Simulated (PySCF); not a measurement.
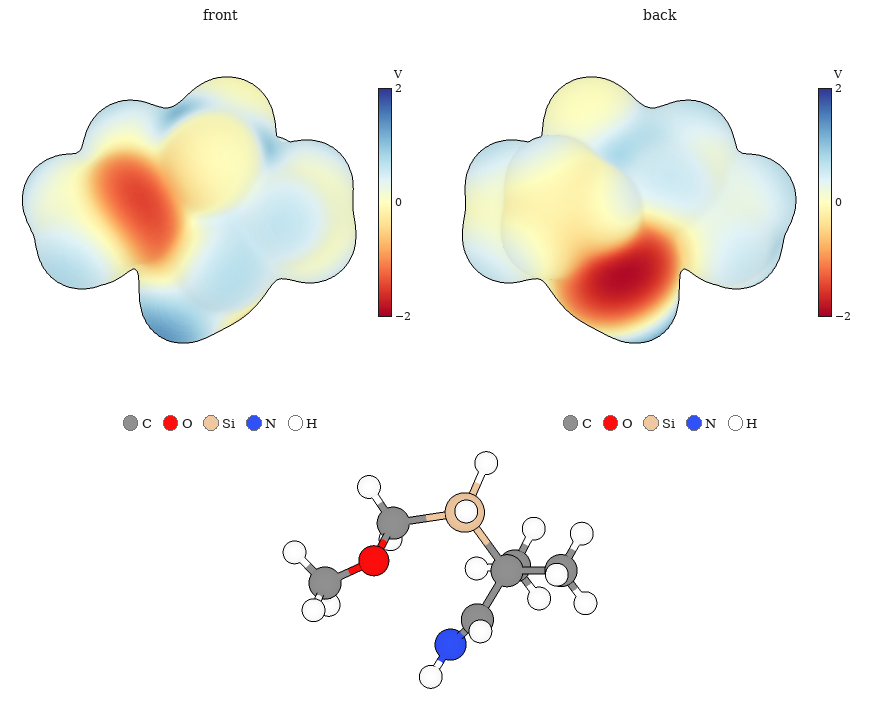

*C₆H₁₅NOSi. The molecular electrostatic potential painted on the density surface at 0.002 e/bohr³, seen from the front and from behind; red is negative and blue positive. The bare structure is drawn below in the same view.*

Geometry: GFN2-xTB.

Theory: PySCF 2.14.0, PBE0/pcSseg-1, SCF density, gas phase, non-relativistic.

```xyz
24

C     3.2557    0.3624    0.5762
O     2.0513   -0.3051    0.8437
C     1.5700   -1.0571   -0.2548
Si   -0.2137   -1.4916    0.2448
C    -1.3370    0.0466   -0.0895
C    -1.5567    0.2340   -1.5902
C    -2.6826   -0.1450    0.6117
C    -0.6188    1.2133    0.4899
N     0.0206    2.0217   -0.2311
H     3.1292    1.0926   -0.2332
H     3.5428    0.8788    1.4906
H     4.0452   -0.3449    0.2921
H     2.2077   -1.9349   -0.4220
H     1.6039   -0.4508   -1.1682
H    -0.2167   -1.8196    1.6718
H    -0.7289   -2.6121   -0.5538
H    -2.0177   -0.6496   -2.0261
H    -0.6133    0.4319   -2.0893
H    -2.2075    1.0895   -1.7642
H    -3.3301    0.7133    0.4342
H    -3.1821   -1.0322    0.2295
H    -2.5557   -0.2620    1.6857
H    -0.6799    1.2776    1.5869
H     0.5026    2.7630    0.2727
```

Describe the electrostatic potential map.

Answer. The most negative region (about −1.8 V) lies over N9, the most positive (about +1.3 V) over H24. N9 is a likely acceptor of a hydrogen bond.

Time and hardware: the PBE0/pcSseg-1 NMR shielding run behind this (24 atoms in its input) took 95 s of wall time on one thread of Arm Neoverse V1, with a peak memory of 1.1 GiB. The host was shared with other jobs, which can slow a run.
